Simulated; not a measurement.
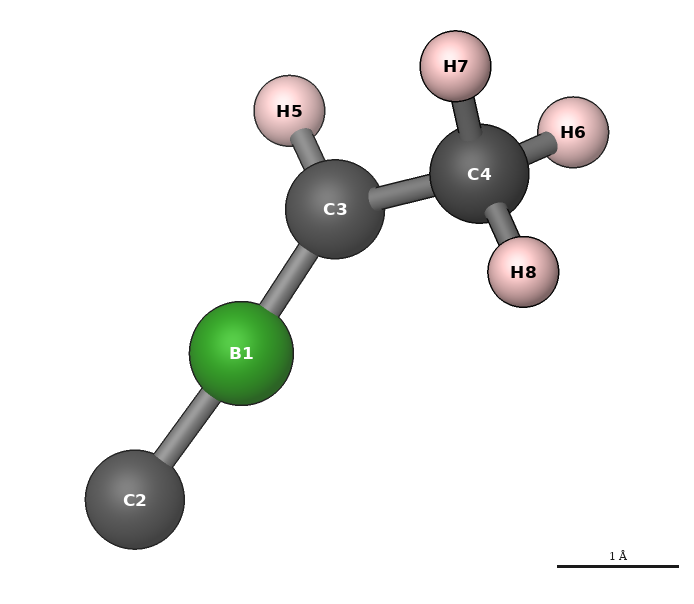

The view is orthographic, and the bar gives the scale. The species has charge +1 and is a spin singlet. The geometry was computed by an optimisation with PBE0-D4/def2-TZVP. No frequency run is at hand to confirm it as a minimum.

Write Cartesian coordinates in Å in the frame of the picture: x to the right, y up, z towards the viewer, origin at the mean of the atomic positions.

```xyz
8
C3H4B
B   -1.15  -1.05  -0.41
C   -2.03  -2.27  -0.57
C   -0.37   0.15  -0.34
C    0.84   0.45   0.44
H   -0.75   0.97  -0.96
H    1.62   0.79  -0.26
H    0.64   1.34   1.05
H    1.20  -0.37   1.05
```

Cost: the PBE0-D4/def2-TZVP run behind this (8 atoms in its input) took 25 s (wall time) on 2 threads of Arm Neoverse V1. The host was shared, and the program was a development build.
